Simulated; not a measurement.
Geometry relaxation of Si

- system: Si (Pm-3m, 1 atom in the cell)
- method: DFT, PBE, plane waves, PAW, PAW set soft_1, no spin polarisation

The structure was built on a prototype by a generator; it need not be a known phase. Figures and captions count atoms from 1; the log counts them from 0 in places.

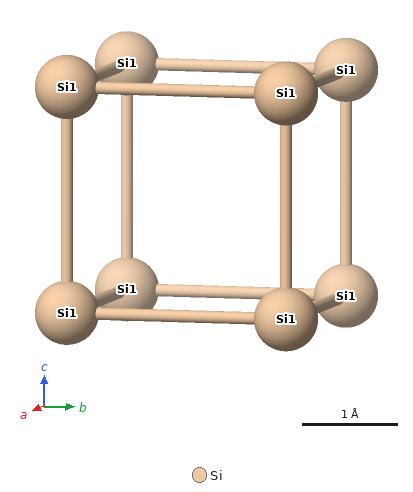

Fig. 1: The input geometry (ball-and-stick view of the cell of the calculation, seen slightly off an axis; atoms are numbered from 1 in the order of the input). An atom can appear more than once, as a periodic image.

## Input file
```yaml
crystal:
  lattice:
    - [2.391212326, 0.0, 0.0]
    - [0.0, 2.391212326, 0.0]
    - [0.0, 0.0, 2.391212326]
  atoms:
    - { symbol: Si, position: [0.0, 0.0, 0.0] }
kpoints:
  mp_grid: { grid: [5, 5, 5] }
scf:
  occupations: { method: fermi_dirac, width: 0.03 }
hamiltonian:
  xc: pbe
  pseudopotentials: { kind: paw, paw: { folder: soft_1 } }
output:
  forces: true
  stress: true
relax:
  f_tol: 0.005
  max_steps: 80
  cell: {}
```

Launched with:
```bash
dft run input.yaml --threads 1 --pin off --max-ram 2048MiB --backend cpu --events-out ev --progress --plain --runs-dir out
```

## Log
```
The last accepted step is kept in [file] (removed where the run ends without a failure and the disk answers)
Engine: dft, aarch64-unknown-linux-gnu
Pseudopotentials: kind: paw
Pseudopotential: Si, paw, valence charge 4, recommended cutoff 420 eV (normal), [file]
Functional definition: PBE
  parameter kappa = 0.804
  parameter beta = 0.06672455060314922
  exchange = pbe_x(kappa = kappa, mu = beta*pi^2/3)
  correlation = pbe_c(beta = beta)
Crystal: 1 atoms, lattice volume = 13.673 Å³
Basis set: ecut = 420 eV, 251 PW (Γ), exchange–correlation on 32×32×32 points (8 copies of the dense FFT grid, shifted against one another)
Bands: 6, of which v1, the nominal top of the filled ones, is band 2 counted from 1 (1 counted from 0)
Symmetry: 48 space group operations
Space group: Pm-3m (ITA 221), of the structure as read, at distance tolerance 2.4e-5 Å
k-points: 10 of 125
Non-local potential: Si, projectors of the file, l = 0: 2, l = 1: 2, l = 2: 1
PAW form: soft (Blöchl's): semilocal exchange-correlation on the pseudo side does not see the compensation charge
PAW one-centre angular grid: Si, 110 points (default); XC on 64 Gauss nodes
Initial density: superposition of atomic densities (chi_scale 0.1, normalization cell)
Initial wavefunctions: pseudopotential atomic-orbital guess
Functional: x = pbe(κ = 0.804, μ = 0.2195149727645171), c = pbe(β = 0.06672455060314922)
SCF iter   1: F=—  HF=-635.284474 eV  |F-HF|=—  |Δ(HF+E_count)|=         —  Δρ=2.48e-2  dr2=4.71e-2  ethr=3.10e-3  ⟨swp⟩=6.0  Hψ=594  notcnv=0
preconditioner: auto → none  [insulator: Δε(μ)=0.653 eV  Ē_g=14.862 eV  σ=0.030 eV  W_gap=0.96  n_scr=0 (ndim 8)  ℏωp=20.1 eV  f_vac=0.000  D(μ)=0.51/eV (n_scr^D=0)  ε∞_Penn≈2.8]
SCF iter   2: F=—  HF=-635.276337 eV  |F-HF|=—  |Δ(HF+E_count)|=   8.14e-3  Δρ=1.23e-2  dr2=1.15e-2  ethr=1.18e-3  ⟨swp⟩=1.7  Hψ=149  notcnv=0  defer=1
SCF iter   3: F=—  HF=-635.274418 eV  |F-HF|=—  |Δ(HF+E_count)|=   1.92e-3  Δρ=3.36e-4  dr2=1.27e-5  ethr=2.88e-4  ⟨swp⟩=2.4  Hψ=90  notcnv=0  defer=3
SCF iter   4: F=—  HF=-635.274348 eV  |F-HF|=—  |Δ(HF+E_count)|=   7.01e-5  Δρ=6.91e-5  dr2=1.88e-7  ethr=3.18e-7  ⟨swp⟩=2.0  Hψ=73  notcnv=0  defer=4
SCF iter   5: F=-635.274348 eV  HF=-635.274348 eV  |F-HF|=1.55e-10  |Δ(HF+E_count)|=   1.60e-7  Δρ=8.64e-6  dr2=4.33e-9  ethr=2.50e-9  ⟨swp⟩=4.1  Hψ=138  notcnv=0
SCF 1 converged in 5 iterations: F = -635.274348 eV  dr2 = 4.33e-9
  greatest PAW one-centre occupation: 0.690 electrons in one spin orbital (limit 2), on the Si atom at site 0 (counted from 0), in its partial waves of l = 0
relax step   1: F+E_penalty+E_count = -635.27434816 eV  Δ(F+E_penalty+E_count) = +0.000e0 eV  max|allowed force component| = 0.000e0 eV/Å  Δτ_max = 0.0000 Å  P = +28.586 GPa  Ω = 13.673 Å³  (5 SCF iters, dr2 threshold 1.00e-7 eV, accepted)
Crystal: 1 atoms, lattice volume = 15.413 Å³
Basis set: ecut = 420 eV, 305 PW (Γ), exchange–correlation on 32×32×32 points (8 copies of the dense FFT grid, shifted against one another)
Initial density: handed on by an earlier stage of this run
Initial wavefunctions: those handed on with the density
iter 1 solved again at ethr=3.18e-5 eV; its pass at ethr=3.10e-3 eV (dr2=1.27e-3 eV) is discarded
SCF iter   1: F=—  HF=-635.469430 eV  |F-HF|=—  |Δ(HF+E_count)|=         —  Δρ=3.33e-3  dr2=1.24e-3  ethr=3.18e-5  ⟨swp⟩=1.1  Hψ=709  notcnv=0
preconditioner: auto → none  [insulator: Δε(μ)=0.694 eV  Ē_g=13.848 eV  σ=0.030 eV  W_gap=0.96  n_scr=0 (ndim 8)  ℏωp=18.9 eV  f_vac=0.000  D(μ)=0.51/eV (n_scr^D=0)  ε∞_Penn≈2.9]
SCF iter   2: F=—  HF=-635.468716 eV  |F-HF|=—  |Δ(HF+E_count)|=   7.14e-4  Δρ=1.64e-3  dr2=3.02e-4  ethr=3.10e-5  ⟨swp⟩=1.3  Hψ=63  notcnv=0
SCF iter   3: F=—  HF=-635.468503 eV  |F-HF|=—  |Δ(HF+E_count)|=   2.13e-4  Δρ=5.97e-5  dr2=2.13e-7  ethr=7.54e-6  ⟨swp⟩=2.2  Hψ=79  notcnv=0
SCF iter   4: F=—  HF=-635.468536 eV  |F-HF|=—  |Δ(HF+E_count)|=   3.29e-5  Δρ=8.11e-6  dr2=3.15e-9  ethr=2.50e-9  ⟨swp⟩=4.4  Hψ=145  notcnv=0
SCF iter   5: F=-635.468536 eV  HF=-635.468536 eV  |F-HF|=1.56e-11  |Δ(HF+E_count)|=   6.36e-9  Δρ=3.90e-7  dr2=1.46e-11  ethr=7.89e-11  ⟨swp⟩=1.0  Hψ=167  notcnv=0
SCF 2 converged in 5 iterations: F = -635.468536 eV  dr2 = 1.46e-11
  greatest PAW one-centre occupation: 0.681 electrons in one spin orbital (limit 2), on the Si atom at site 0 (counted from 0), in its partial waves of l = 0
relax step   2: F+E_penalty+E_count = -635.46853578 eV  Δ(F+E_penalty+E_count) = -1.942e-1 eV  max|allowed force component| = 0.000e0 eV/Å  Δτ_max = 0.0000 Å  P = +8.948 GPa  Ω = 15.413 Å³  energy of the carried Pulay correction = -6.065e-5 eV  (5 SCF iters, dr2 threshold 1.00e-7 eV, accepted)
Crystal: 1 atoms, lattice volume = 16.361 Å³
iter 1 solved again at ethr=7.90e-6 eV; its pass at ethr=3.10e-3 eV (dr2=3.16e-4 eV) is discarded
SCF iter   1: F=—  HF=-635.499860 eV  |F-HF|=—  |Δ(HF+E_count)|=         —  Δρ=1.56e-3  dr2=3.11e-4  ethr=7.90e-6  ⟨swp⟩=1.4  Hψ=666  notcnv=0
preconditioner: auto → none  [insulator: Δε(μ)=0.720 eV  Ē_g=13.382 eV  σ=0.030 eV  W_gap=0.96  n_scr=0 (ndim 8)  ℏωp=18.4 eV  f_vac=0.000  D(μ)=0.51/eV (n_scr^D=0)  ε∞_Penn≈2.9]
SCF iter   2: F=—  HF=-635.499730 eV  |F-HF|=—  |Δ(HF+E_count)|=   1.31e-4  Δρ=7.71e-4  dr2=7.50e-5  ethr=7.78e-6  ⟨swp⟩=1.0  Hψ=60  notcnv=0
SCF iter   3: F=—  HF=-635.499798 eV  |F-HF|=—  |Δ(HF+E_count)|=   6.81e-5  Δρ=2.68e-5  dr2=5.15e-8  ethr=2.50e-9  ⟨swp⟩=3.4  Hψ=203  notcnv=0
SCF iter   4: F=-635.499798 eV  HF=-635.499798 eV  |F-HF|=9.51e-10  |Δ(HF+E_count)|=   5.35e-8  Δρ=2.85e-6  dr2=6.96e-10  ethr=1.29e-9  ⟨swp⟩=1.9  Hψ=177  notcnv=0
SCF 3 converged in 4 iterations: F = -635.499798 eV  dr2 = 6.96e-10
  greatest PAW one-centre occupation: 0.678 electrons in one spin orbital (limit 2), on the Si atom at site 0 (counted from 0), in its partial waves of l = 0
relax step   3: F+E_penalty+E_count = -635.49979776 eV  Δ(F+E_penalty+E_count) = -3.126e-2 eV  max|allowed force component| = 0.000e0 eV/Å  Δτ_max = 0.0000 Å  P = +1.976 GPa  Ω = 16.361 Å³  energy of the carried Pulay correction = -9.072e-5 eV  (4 SCF iters, dr2 threshold 1.00e-7 eV, accepted)
Crystal: 1 atoms, lattice volume = 16.699 Å³
Basis set: ecut = 420 eV, 341 PW (Γ), exchange–correlation on 32×32×32 points (8 copies of the dense FFT grid, shifted against one another)
iter 1 solved again at ethr=9.11e-7 eV; its pass at ethr=3.10e-3 eV (dr2=3.64e-5 eV) is discarded
SCF iter   1: F=—  HF=-635.501668 eV  |F-HF|=—  |Δ(HF+E_count)|=         —  Δρ=5.21e-4  dr2=3.61e-5  ethr=9.11e-7  ⟨swp⟩=1.9  Hψ=641  notcnv=0
preconditioner: auto → none  [insulator: Δε(μ)=0.729 eV  Ē_g=13.227 eV  σ=0.030 eV  W_gap=0.96  n_scr=0 (ndim 8)  ℏωp=18.2 eV  f_vac=0.000  D(μ)=0.51/eV (n_scr^D=0)  ε∞_Penn≈2.9]
SCF iter   2: F=—  HF=-635.501782 eV  |F-HF|=—  |Δ(HF+E_count)|=   1.14e-4  Δρ=2.55e-4  dr2=8.51e-6  ethr=9.04e-7  ⟨swp⟩=1.0  Hψ=60  notcnv=0
SCF iter   3: F=-635.501778 eV  HF=-635.501778 eV  |F-HF|=6.52e-9  |Δ(HF+E_count)|=   3.57e-6  Δρ=1.02e-5  dr2=8.48e-9  ethr=2.50e-9  ⟨swp⟩=3.0  Hψ=197  notcnv=0
SCF 4 converged in 3 iterations: F = -635.501778 eV  dr2 = 8.48e-9
relax step   4: F+E_penalty+E_count = -635.50177845 eV  Δ(F+E_penalty+E_count) = -1.981e-3 eV  max|allowed force component| = 0.000e0 eV/Å  Δτ_max = 0.0000 Å  P = -0.052 GPa  Ω = 16.699 Å³  energy of the carried Pulay correction = -1.010e-4 eV  (3 SCF iters, dr2 threshold 1.00e-7 eV, accepted)
Crystal: 1 atoms, lattice volume = 16.690 Å³
iter 1 solved again at ethr=4.30e-10 eV; its pass at ethr=3.10e-3 eV (dr2=1.72e-8 eV) is discarded
SCF iter   1: F=—  HF=-635.501654 eV  |F-HF|=—  |Δ(HF+E_count)|=         —  Δρ=1.32e-5  dr2=1.72e-8  ethr=4.30e-10  ⟨swp⟩=2.2  Hψ=621  notcnv=0
preconditioner: auto → none  [insulator: Δε(μ)=0.729 eV  Ē_g=13.231 eV  σ=0.030 eV  W_gap=0.96  n_scr=0 (ndim 8)  ℏωp=18.2 eV  f_vac=0.000  D(μ)=0.51/eV (n_scr^D=0)  ε∞_Penn≈2.9]
SCF iter   2: F=—  HF=-635.501780 eV  |F-HF|=—  |Δ(HF+E_count)|=   1.26e-4  Δρ=7.65e-6  dr2=6.16e-9  ethr=1.70e-10  ⟨swp⟩=2.5  Hψ=197  notcnv=0
SCF iter   3: F=-635.501780 eV  HF=-635.501780 eV  |F-HF|=1.49e-10  |Δ(HF+E_count)|=   3.22e-9  Δρ=1.86e-6  dr2=1.84e-10  ethr=1.54e-10  ⟨swp⟩=2.5  Hψ=174  notcnv=0
SCF 5 converged in 3 iterations: F = -635.501780 eV  dr2 = 1.84e-10
relax step   5: F+E_penalty+E_count = -635.50178020 eV  Δ(F+E_penalty+E_count) = -1.751e-6 eV  max|allowed force component| = 0.000e0 eV/Å  Δτ_max = 0.0000 Å  P = -0.002 GPa  Ω = 16.690 Å³  energy of the carried Pulay correction = -1.007e-4 eV  (3 SCF iters, dr2 threshold 6.81e-9 eV, accepted)
Basis set: ecut = 420 eV, 341 PW (Γ), exchange–correlation on 36×36×36 points (8 copies of the dense FFT grid, shifted against one another)
Initial wavefunctions: pseudopotential atomic-orbital guess (no wavefunctions were taken with the density)
iter 1 solved again at ethr=7.05e-7 eV; its pass at ethr=3.10e-3 eV (dr2=2.82e-5 eV) is discarded
SCF iter   1: F=—  HF=-635.501973 eV  |F-HF|=—  |Δ(HF+E_count)|=         —  Δρ=5.66e-5  dr2=3.96e-8  ethr=7.05e-7  ⟨swp⟩=2.2  Hψ=765  notcnv=0
eigensolver tolerance schedule: the retry pair's looser diagonalisation over-reported the residual by 710.93 of it (diagonalisation noise at 0.19 of the residual, at the tolerance the schedule requests for it); recorded, not acted on — ethr = c·dr2/N_el stays at c = 1.0e-1
preconditioner: auto → none  [insulator: Δε(μ)=0.729 eV  Ē_g=13.230 eV  σ=0.030 eV  W_gap=0.96  n_scr=0 (ndim 8)  ℏωp=18.2 eV  f_vac=0.000  D(μ)=0.51/eV (n_scr^D=0)  ε∞_Penn≈2.9]
SCF iter   2: F=—  HF=-635.501958 eV  |F-HF|=—  |Δ(HF+E_count)|=   1.52e-5  Δρ=2.89e-5  dr2=9.91e-9  ethr=9.90e-10  ⟨swp⟩=2.0  Hψ=77  notcnv=0
SCF iter   3: F=—  HF=-635.501958 eV  |F-HF|=—  |Δ(HF+E_count)|=   2.67e-7  Δρ=1.47e-6  dr2=6.19e-11  ethr=2.48e-10  ⟨swp⟩=2.0  Hψ=77  notcnv=0
SCF iter   4: F=-635.501958 eV  HF=-635.501958 eV  |F-HF|=9.32e-12  |Δ(HF+E_count)|=  4.92e-10  Δρ=3.64e-7  dr2=6.82e-12  ethr=1.00e-12  ⟨swp⟩=5.1  Hψ=159  notcnv=0
SCF 6 converged in 4 iterations: F = -635.501958 eV  dr2 = 6.82e-12
relax step   6: F+E_penalty+E_count = -635.50195805 eV  Δ(F+E_penalty+E_count) = -1.779e-4 eV  max|allowed force component| = 0.000e0 eV/Å  Δτ_max = 0.0000 Å  P = +0.016 GPa  Ω = 16.690 Å³  stress off target by 1.62e-2 GPa  SCF on the basis re-selected at this cell (its energy is not comparable with the rows above)  (4 SCF iters)
```

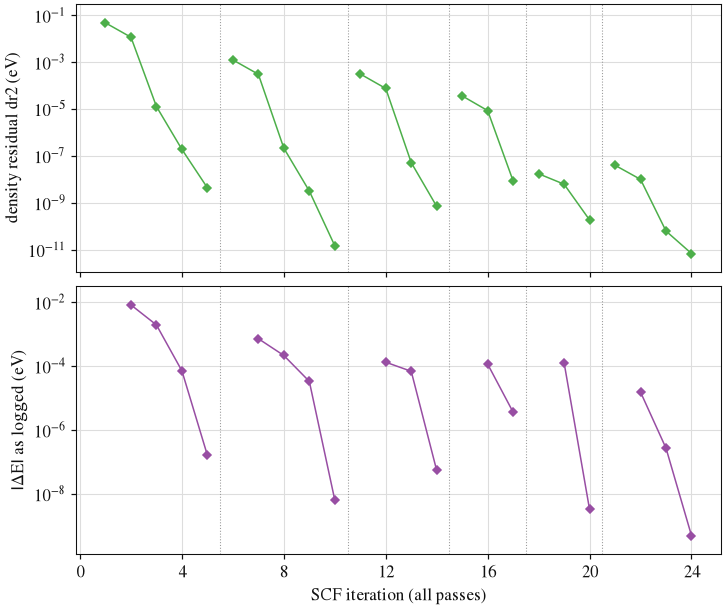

Fig. 2: Convergence of the self-consistent field: density residual dr2 and size of the energy change against the SCF iteration. The dotted lines part the SCF passes of the relaxation: geometry steps, rejected trials and re-solves on a re-selected basis. The 6 passes take 3 to 5 iterations each, 24 in all.

```
basis re-selected at this cell: Δ(F+E_penalty+E_count) = -1.779e-4 eV, ΔP = +0.018 GPa vs the last step (what re-selecting the basis moved, of the pressure what is left beyond the Pulay correction that the steps carried, after the strain that the cell walked since its last selection, with what the two solves' SCF thresholds leave and, on support functions, any second-order correction that the steps lacked; it is no measure of the basis error at this ecutwfc). The dense FFT grid was sized anew with the basis: this SCF ran on 18×18×18 points, the steps before it on 16×16×16, so part of this shift can come from that change (see relax.cell in the input reference). This SCF's stress stands 1.62e-2 GPa from its target on what of the cell is left free (relax.cell.stress_tol is 5.00e-2 GPa) and its largest allowed force component is 0.00e0 eV/Å (relax.f_tol is 5.00e-3 eV/Å): within both
SCF converged after 4 iterations
Free energy (F): -635.501958 eV
Harris-Foulkes:  -635.501958 eV  (|F-HF|=9.32e-12)
Internal energy: -635.499963 eV  (E = F + TS)
E sigma→0 (E₀):  -635.500960 eV
Entropy (-TS):   -0.001995 eV (-1.995 meV/atom)
Fermi energy:    8.048769 eV
--- Per-component energies (eV) ---
  E_band       = 12.917707
  E_kinetic    = 39.933941
  E_local      = -4.361623  (includes V_loc(G=0)·N_el)
  E_nonlocal   = 22.583688
  E_hartree    = 1.880683
  E_xc         = -56.650317
  E_vxc        = -47.962189  (∫ρ·V_xc dr)
  E_paw        = -510.988722  (= ΣΔE_a)
  E_vpaw       = -1.037514  (= ΣTr[D̂ρ^β])
  E_aug_tail   = 0.000042  (compensation charges beyond the density's cutoff)
  E_ewald      = -127.897654
  E_smearing   = -0.001995  (= −TS)
  E_closure    = 0.000000  (closes the sum)
  Σ components = -635.501958   (vs F -635.501958, Δ=0.00e0)
--- Forces (eV/Å), atoms counted from 1 ---
  atom   1  Si    -0.00000000    -0.00000000     0.00000000
  max |Σ_I F_I| component: 2.57e-34 eV/Å
--- Stress (GPa, compression-positive) ---
        0.016223       0.000000      -0.000000
        0.000000       0.016223      -0.000000
       -0.000000      -0.000000       0.016223
  P = ⅓ Tr σ = 0.0162 GPa (0.162 kbar)
--- Relaxed structure (5 steps of the walk, 5 accepted, 1 SCFs on fresh bases) ---
  F+E_penalty+E_count = -635.50195805 eV   max|allowed force component| = 0.000e0 eV/Å   (the final SCF, on the basis selected at the relaxed cell)
  cell:  # Å, volume = 16.6898 Å³
    - [2.55554821493094, -3.402476235084117e-33, -2.5679065925163143e-34]
    - [-1.8617322795743282e-33, 2.5555482149309396, -1.2839532962581572e-34]
    - [-2.5679065925163143e-34, -1.2839532962581572e-34, 2.5555482149309396]
  atoms:
    - { symbol: Si, position: [0.0, 0.0, 0.0] }
```

## Trajectory as extended XYZ (Å, eV, eV/Å), 6 frames, from step=1 to step=6
```
1
Lattice="2.3912 0.0000 0.0000 0.0000 2.3912 0.0000 0.0000 0.0000 2.3912" Properties=species:S:1:pos:R:3:forces:R:3 step=1 energy=-635.27435 pressure_GPa=28.59
Si    0.0000    0.0000    0.0000    0.0000   0.0000   0.0000
1
Lattice="2.4887 0.0000 0.0000 0.0000 2.4887 0.0000 0.0000 0.0000 2.4887" Properties=species:S:1:pos:R:3:forces:R:3 step=2 energy=-635.46854 pressure_GPa=8.95
Si    0.0000    0.0000    0.0000    0.0000   0.0000   0.0000
1
Lattice="2.5386 0.0000 0.0000 0.0000 2.5386 0.0000 0.0000 0.0000 2.5386" Properties=species:S:1:pos:R:3:forces:R:3 step=3 energy=-635.49980 pressure_GPa=1.98
Si    0.0000    0.0000    0.0000    0.0000   0.0000   0.0000
1
Lattice="2.5560 0.0000 0.0000 0.0000 2.5560 0.0000 0.0000 0.0000 2.5560" Properties=species:S:1:pos:R:3:forces:R:3 step=4 energy=-635.50178 pressure_GPa=-0.05
Si    0.0000    0.0000    0.0000    0.0000   0.0000   0.0000
1
Lattice="2.5555 0.0000 0.0000 0.0000 2.5555 0.0000 0.0000 0.0000 2.5555" Properties=species:S:1:pos:R:3:forces:R:3 step=5 energy=-635.50178 pressure_GPa=-0.00
Si    0.0000    0.0000    0.0000    0.0000   0.0000   0.0000
1
Lattice="2.5555 0.0000 0.0000 0.0000 2.5555 0.0000 0.0000 0.0000 2.5555" Properties=species:S:1:pos:R:3:forces:R:3 step=6 energy=-635.50196 pressure_GPa=0.02
Si    0.0000    0.0000    0.0000    0.0000   0.0000   0.0000
```

## Results in brief

```json
{"quantity": "outcome", "value": "converged"}
{"quantity": "space group (tolerance 0.01 Å)", "value": "Pm-3m (221)"}
{"quantity": "electrons treated", "value": "4"}
{"quantity": "free energy", "value": "−635.5020 eV"}
{"quantity": "Fermi energy", "value": "8.049 eV"}
{"quantity": "pressure", "value": "0.02 GPa"}
{"quantity": "final volume", "value": "16.69 Å³"}
{"quantity": "largest force (length of the vector) at the end", "value": "under 0.001 eV/Å"}
{"quantity": "final cell", "value": "a = 2.556 Å, b = 2.556 Å, c = 2.556 Å, α = 90.00°, β = 90.00°, γ = 90.00°"}
{"quantity": "hardware", "value": "1 thread of Arm Neoverse V2, 24 GiB of memory available, shared host"}
{"quantity": "wall time", "value": "0.82 s"}
{"quantity": "peak memory", "value": "0.23 GiB"}
```

## Notes

Settings chosen away from the usual ones: kpoints.mp_grid.grid = [5, 5, 5]. These settings are looser than, or depart from, a standard set-up, so the numbers are not reference values for this system.
